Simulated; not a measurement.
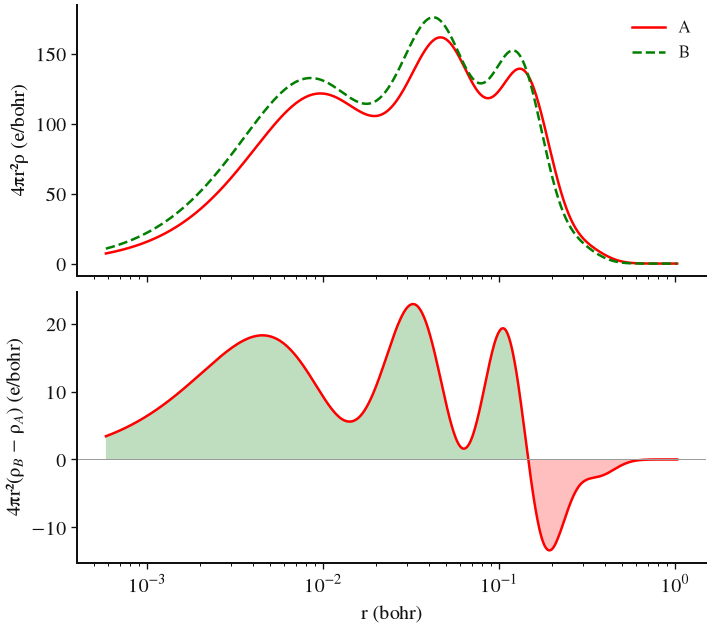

Two nuclei with the same 30 electrons, [Ar] 3d10 4s2, were computed: Rn⁵⁶⁺; U⁶²⁺. Method: scalar-relativistic Kohn-Sham, SCAN, spin-polarised, spherical densities, finite nucleus; computed with the in-house radial solver.

The plot shows both radial densities and the radial density of run B less that of run A; on the logarithmic r axis, areas aren't charges.

Question: Which run is A and which is B? Where does the charge move?

Answer: A is Rn⁵⁶⁺; B is U⁶²⁺. B holds 1.7 electrons more than A where the difference is positive (most at r = 0.032 bohr) and 1.7 electrons fewer where it is negative (most at r = 0.19 bohr), with no net change. The larger nuclear charge draws every shell in.

Cost: of two timed runs behind this, the shorter took 1.4 s of wall time and the longer 2 s, on one thread (processor not recorded).
